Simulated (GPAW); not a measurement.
**BaTiO3 (P4mm): the Ti K absorption edge**

How does the Ti K edge of BaTiO3 (P4mm) move when the bonds are compressed or stretched?

Calculated with GPAW 26.7.0; X-ray absorption from dipole matrix elements to empty bands, plane-wave PAW LDA.

The database entry behind the starting cell differs from later determinations by our own check (c/a about 0.6 % short), so it need not match the best structure at ambient conditions.

**1. The starting structure**

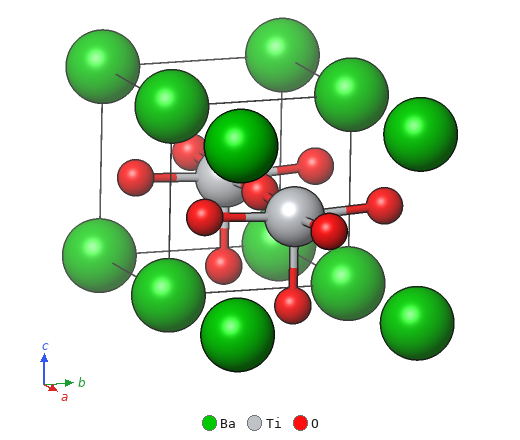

The starting structure, seen slightly off an axis (barium green, titanium light grey, oxygen red). 2×1×1 cells are drawn. Some periodic images of atoms are drawn too.

Structure file:

```xyz
5
Lattice="3.9998 0.0000 0.0000 0.0000 3.9998 0.0000 0.0000 0.0000 4.0180" Properties=species:S:1:pos:R:3 pbc="T T T"
Ba    0.0000    0.0000    0.0000
Ti    1.9999    1.9999    1.9688
O     0.0000    1.9999    2.0773
O     1.9999    0.0000    2.0773
O     1.9999    1.9999    0.0763
```

**2. Ground state of the crystal**

The ground state comes first: it tells whether the system has a gap, which decides how the excited electron is treated.

scf.py

```python
import numpy as np
from ase import Atoms
from ase.parallel import parprint, paropen
from gpaw import GPAW, PW, FermiDirac, Mixer, MixerDif, setup_paths
from gpaw.test import gen
setup_paths.insert(0, '.')
gen('Ti', name='nch1s', xcname='LDA', corehole=(1, 0, 0), write_xml=True)
from gpaw.mpi import world
world.barrier()

atoms = Atoms('BaTiO3',
    cell=[[3.9998, 0, 0],
     [0, 3.9998, 0],
     [0, 0, 4.018]],
    scaled_positions=[[0, 0, 0],
     [0.5, 0.5, 0.49],
     [0, 0.5, 0.517],
     [0.5, 0, 0.517],
     [0.5, 0.5, 0.019]],
    pbc=True)
atoms.calc = calc = GPAW(legacy_gpaw=True, mode=PW(500, force_complex_dtype=True), xc='LDA', setups={1: 'nch1s'},
    kpts={'size': (6, 6, 6), 'gamma': True}, occupations=FermiDirac(0.05),
    charge=0, mixer=Mixer(0.1, 5, 50), maxiter=150,
    convergence={'density': 0.0001, 'eigenstates': 1e-6}, txt='scf.txt')
energy = atoms.get_potential_energy() + calc.get_reference_energy()
ef = calc.get_fermi_level()
out = dict(energy=energy, fermi=ef, forces=atoms.get_forces().tolist())
parprint(f'all-electron energy {energy:.4f} eV, Fermi level {ef:.4f} eV')
ev = np.array([[calc.get_eigenvalues(k, s) for k in range(len(calc.get_ibz_k_points()))] for s in range(calc.get_number_of_spins())])
out['homo'], out['lumo'], out['counts'] = ev[ev < ef].max(), ev[ev > ef].min(), sorted(set((ev < ef).sum((0, 2)).tolist()))
out['filled'] = (ev[:, 0] < ef).sum(1).tolist()
import json
with paropen('out.json', 'w') as f:
    json.dump(out, f)
```

Run with:

```console
$ OMP_NUM_THREADS=1 mpirun -n 4 gpaw python scf.py
```

Numbers of over 12 decimals in the logs are rounded to 6 here.

Log:

```text
Input parameters:
  convergence: {density: 0.0001,
                eigenstates: 1e-06}
  kpts: {gamma: True,
         size: (6, 6, 6)}
  maxiter: 150
  mixer: {backend: pulay,
          beta: 0.1,
          method: separate,
          nmaxold: 5,
          weight: 50}
  mode: {ecut: 500.0,
         force_complex_dtype: True,
         name: pw}
  occupations: {fixmagmom: False,
                name: fermi-dirac,
                width: 0.05}
  setups: {1: nch1s}

Initialize ...

[... PAW data sets ...]

Reference energy: -250365.446810  # eV

Spin-paired calculation

[... convergence settings ...]
Symmetries present (total): 8
  [... symmetry matrices ...]

216 k-points: 6 x 6 x 6 Monkhorst-Pack grid + [1/12,1/12,1/12]
40 k-points in the irreducible part of the Brillouin zone
       k-points in crystal coordinates                weights
   0:     0.00000000    0.00000000    0.00000000          1/216
   1:     0.00000000    0.00000000    0.16666667          2/216
   2:     0.00000000    0.00000000    0.33333333          2/216
   3:     0.00000000    0.00000000    0.50000000          1/216
   4:     0.16666667    0.00000000    0.00000000          4/216
   5:     0.16666667    0.00000000    0.16666667          8/216
   6:     0.16666667    0.00000000    0.33333333          8/216
   7:     0.16666667    0.00000000    0.50000000          4/216
   8:     0.16666667    0.16666667    0.00000000          4/216
   9:     0.16666667    0.16666667    0.16666667          8/216
          ...
  39:     0.50000000    0.50000000    0.50000000          1/216

Wave functions: Plane wave expansion
  Cutoff energy: 500.000 eV
  Number of coefficients (min, max): 1616, 1647
  Pulay-stress correction: 0.000000 eV/Ang^3 (de/decut=0.000000)
  Using FFTW library
  Wavefunction extrapolation:
    Improved wavefunction reuse through dual PAW basis

Occupation numbers: Fermi-Dirac:
  width: 0.0500  # eV

Eigensolver
   Davidson(niter=2)

Densities:
  Coarse grid: 21*21*21 grid
  Fine grid: 42*42*42 grid
  Total Charge: 0.000000

Density mixing:
  Method: separate
  Backend: pulay
  Linear mixing parameter: 0.1
  old densities: 5
  Width of damping distribution: 1.1
  Damping of long wavelength oscillations: 50

[... Hamiltonian set-up ...]
Number of atoms: 5
Number of atomic orbitals: 30
Number of bands in calculation: 28
Number of valence electrons: 40
Bands to converge: occupied

... initialized

Initializing position-dependent things.

Density initialized from atomic densities
Creating initial wave functions:
  28 bands from LCAO basis set

Positions:
   0 Ba     0.000000    0.000000    0.000000    ( 0.0000,  0.0000,  0.0000)
   1 Ti     1.999900    1.999900    1.968820    ( 0.0000,  0.0000,  0.0000)
   2 O      0.000000    1.999900    2.077306    ( 0.0000,  0.0000,  0.0000)
   3 O      1.999900    0.000000    2.077306    ( 0.0000,  0.0000,  0.0000)
   4 O      1.999900    1.999900    0.076342    ( 0.0000,  0.0000,  0.0000)

Unit cell:
           periodic     x           y           z      points  spacing
  1. axis:    yes    3.999800    0.000000    0.000000    21     0.1905
  2. axis:    yes    0.000000    3.999800    0.000000    21     0.1905
  3. axis:    yes    0.000000    0.000000    4.018000    21     0.1913

  Lengths:   3.999800   3.999800   4.018000
  Angles:   90.000000  90.000000  90.000000

Effective grid spacing dv^(1/3) = 0.1908

iter:   1   -47.361030
iter:   2   -44.372271   -0.86  -0.96
iter:   3   -42.540228   -1.02  -1.10
iter:   4   -42.522454   -2.33  -1.45
iter:   5   -42.530477c  -2.13  -1.46
iter:   6   -42.582627   -1.80  -1.81
iter:   7   -42.437931   -2.15  -1.76
iter:   8   -42.414793   -3.51  -2.20
iter:   9   -42.414614   -4.43  -2.96
iter:  10   -42.414513c  -5.19  -3.11
iter:  11   -42.414520c  -5.48  -3.28
iter:  12   -42.414473c  -5.53  -3.33
iter:  13   -42.414457c  -6.83c -3.41
iter:  14   -42.414436c  -5.68  -3.48
iter:  15   -42.414434c  -6.51c -3.87
iter:  16   -42.414433c  -7.46c -4.41c

Converged after 16 iterations.

Dipole moment: (-0.000000, -0.000000, -2.708968) |e|*Ang

Energy contributions relative to reference atoms: (reference = -250365.446810)

Kinetic:        +29.364567
Potential:      -31.558303
External:        +0.000000
XC:             -40.380283
Entropy (-ST):   -0.000000
Local:           +0.159586
SIC:             +0.000000
--------------------------
Free energy:    -42.414433
Extrapolated:   -42.414433

Showing only first 2 kpts
 Kpt  Band  Eigenvalues  Occupancy
  0    18      7.02374    2.00000
  0    19      7.02374    2.00000
  0    20      9.02658    0.00000
  0    21      9.24767    0.00000

  1    18      6.91375    2.00000
  1    19      6.91375    2.00000
  1    20      9.06503    0.00000
  1    21      9.70684    0.00000

Fermi level: 8.19022

Gap: 1.723 eV
Transition (v -> c):
  (s=0, k=39, n=19, [0.50, 0.50, 0.50]) -> (s=0, k=0, n=20, [0.00, 0.00, 0.00])
Direct/indirect transitions are different
Direct gap: 2.003 eV
Transition at: (s=0, k=0, n=19, [0.00, 0.00, 0.00])

Forces in eV/Ang:
  0 Ba    0.00000    0.00000    0.01566
  1 Ti    0.00000    0.00000   -0.15088
  2 O     0.00000    0.00000   -0.09995
  3 O     0.00000    0.00000   -0.09995
  4 O     0.00000    0.00000    0.35492
Scalar-relativistic atomic LDA calculation for Ti (Titanium, Z=22)
Core hole in 1s state (1s occupation: 2.0)
600 radial gridpoints.
|------------------------------------------------|
|------------------------------------------------|
[... the atom generator's iteration count ...]

Energy contributions:
-------------------------
Kinetic:     +858.169401
XC:           -40.035523
Potential:  -1669.760805
-------------------------
Total:       -851.626927

state      eigenvalue         ekin         rmax
-----------------------------------------------
1s^2.0 :  -178.412898   235.142209        0.046
2s^2.0 :   -19.674824    40.676506        0.270
2p^6.0 :   -16.315972    39.591103        0.219
3s^2.0 :    -2.287902     8.427789        0.869
3p^6.0 :    -1.425558     7.161594        0.900
3d^2.0 :    -0.164024     3.704740        0.977
4s^2.0 :    -0.168799     0.875365        2.882
4p^0.0 :    -0.056429     0.465286        3.811
-----------------------------------------------
(units: Bohr and Hartree)

Generating PAW setup
Kinetic energy of the core from tauc = 793.509929
Cutoffs:
rc(s)=2.400
rc(p)=2.000
rc(d)=2.000
rc(vbar)=1.800
rc(comp)=2.300
rc(nct)=2.400

Kinetic energy of the core states: 789.184048
Charge: 0.0
Core electrons: 10.0
Valence electrons: 12.0
Pseudo-core charge: 0.000001
Shape function alpha=1.890
Pseudo-electron charge 6.382666
state    eigenvalue         norm
--------------------------------
3s(2) :    -2.287902     0.302066
4s(2) :    -0.168799     0.990650
3p(6) :    -1.425558     0.436626
4p(0) :    -0.056429     0.981035
3d(2) :    -0.164024     0.588737
*d    :     0.835976
--------------------------------

Diagonalizing with gridspacing h=0.050

state   all-electron     PAW
-------------------------------
3s:      -2.287902    -2.288205
3p:      -1.425558    -1.426242
3d:      -0.164024    -0.164519
*f:                    0.065395
-------------------------------
all-electron energy -250407.8612 eV, Fermi level 8.1902 eV
```

The job ended after 12 s (4 MPI ranks of Arm Neoverse V2, shared host; peak memory 0.19 GiB; 48 s of CPU time).

The mesh shows a gap of 1.72 eV, so the hole is first treated in a charged cell, without the excited electron.

**3. Reference energy of the supercell**

The photon energy needs a difference of total energies, so the cell and mesh of the coming hole run are first run without a hole.

Edit scf.py of step 2 so:

```diff
@@ -10,14 +10,19 @@
 
-atoms = Atoms('BaTiO3',
-    cell=[[3.9998, 0, 0],
-     [0, 3.9998, 0],
-     [0, 0, 4.018]],
+atoms = Atoms('Ba2Ti2O6',
+    cell=[[-3.9998, 3.9998, 0],
+     [-3.9998, -3.9998, 0],
+     [3.9998, 0, 4.018]],
     scaled_positions=[[0, 0, 0],
-     [0.5, 0.5, 0.49],
-     [0, 0.5, 0.517],
-     [0.5, 0, 0.517],
-     [0.5, 0.5, 0.019]],
+     [0.5, 0.5, 0],
+     [0.245, 0.745, 0.49],
+     [0.745, 0.245, 0.49],
+     [0.5085, 0.0085, 0.517],
+     [0.0085, 0.5085, 0.517],
+     [0.0085, 0.0085, 0.517],
+     [0.5085, 0.5085, 0.517],
+     [0.0095, 0.5095, 0.019],
+     [0.5095, 0.0095, 0.019]],
     pbc=True)
-atoms.calc = calc = GPAW(legacy_gpaw=True, mode=PW(500, force_complex_dtype=True), xc='LDA', setups={1: 'nch1s'},
-    kpts={'size': (6, 6, 6), 'gamma': True}, occupations=FermiDirac(0.05),
+atoms.calc = calc = GPAW(legacy_gpaw=True, mode=PW(500, force_complex_dtype=True), xc='LDA', setups={2: 'nch1s'},
+    kpts={'size': (4, 4, 4), 'gamma': True}, occupations=FermiDirac(0.02),
     charge=0, mixer=Mixer(0.1, 5, 50), maxiter=150,
```

Log:

```text
Input parameters:
  convergence: {density: 0.0001,
                eigenstates: 1e-06}
  kpts: {gamma: True,
         size: (4, 4, 4)}
  maxiter: 150
  mixer: {backend: pulay,
          beta: 0.1,
          method: separate,
          nmaxold: 5,
          weight: 50}
  mode: {ecut: 500.0,
         force_complex_dtype: True,
         name: pw}
  occupations: {fixmagmom: False,
                name: fermi-dirac,
[...]
4s(2) :    -0.168799     0.990650
3p(6) :    -1.425558     0.436626
4p(0) :    -0.056429     0.981035
3d(2) :    -0.164024     0.588737
*d    :     0.835976
--------------------------------

Diagonalizing with gridspacing h=0.050

state   all-electron     PAW
-------------------------------
3s:      -2.287902    -2.288205
3p:      -1.425558    -1.426242
3d:      -0.164024    -0.164519
*f:                    0.065395
-------------------------------
all-electron energy -500815.7293 eV, Fermi level 8.1100 eV
[key lines of the parts left out:]
Converged after 15 iterations.
Dipole moment: (3.799648, -0.000000, -5.417127) |e|*Ang
Free energy:    -84.835654
Fermi level: 8.11002
```

It took 26 s on 4 MPI ranks; peak memory 0.26 GiB.

Reference energy: -500815.729 eV with the cores included.

(Part 1 of 4 ends here.)

[Banner, clock and machine lines of the logs are left out without a mark of their own.]

[Logs are printed without paths, hosts, clocks, repeated set-up lines and the standing remarks that a program may print on its own settings, such as how far it seeks lower states.]

[Hosts, paths, dates, database ids (printed as entryN), source tags and the programs' standing remarks are cut or masked in the printed files.]

[Lists of maxima count a maximum above −3 eV only where it reaches 4 % of the highest in the window and stands out from its surroundings by 2 % of it (1.5 % where it reaches 55 %); shoulders and weaker maxima are passed over, and of the rest the first, up to two pre-edge ones and the few strongest are named.]
